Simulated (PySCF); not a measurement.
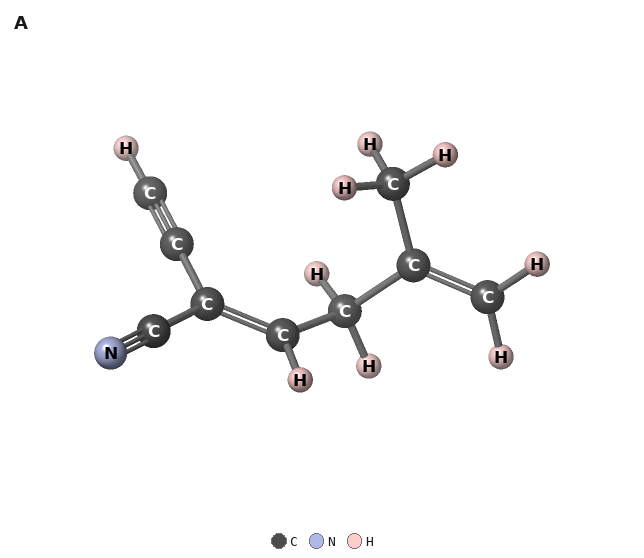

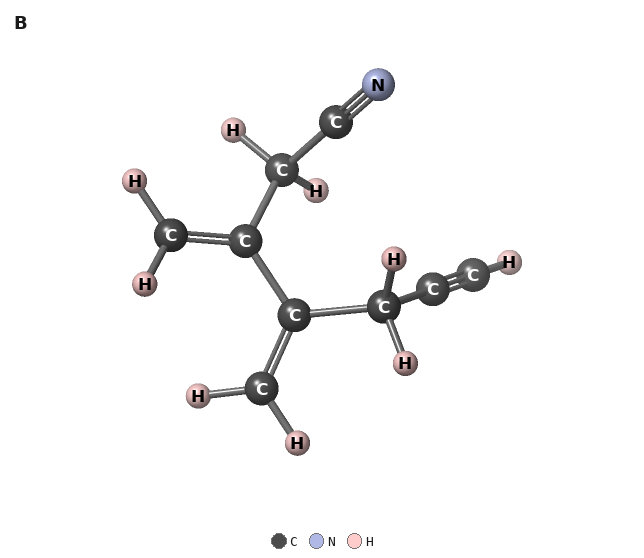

2 stationary structures of one formula. Geometries: PBE0-D3(BJ)/def2-SVP. Electronic energies: PBE0-D3(BJ)/def2-SVP (PySCF 2.14.0), without zero-point energy. No frequency run is at hand to confirm each as a minimum. Each is one conformer, not always the lowest.

> Which is lowest in energy, and by how much?

A is lowest; B lies 0.234 eV above it. A is `C#C/C(C#N)=C\CC(=C)C`, B is `C#CCC(=C)C(=C)CC#N`.

Give E(B) − E(A) in eV at these levels too: PBE0/pcSseg-1; ωB97X-D/def2-SVPD; PBE0-D3(BJ)/def2-SVP; KT2/pcSseg-1.

```
               level  E(B) − E(A) (eV)
       PBE0/pcSseg-1            +0.240
   ωB97X-D/def2-SVPD            +0.194
PBE0-D3(BJ)/def2-SVP            +0.234
        KT2/pcSseg-1            +0.224
```

Run times: 8 timed runs behind this (inputs of 19 atoms) took 41 s to 9.9 min of wall time each (median 1.8 min), on one thread (processor not recorded).
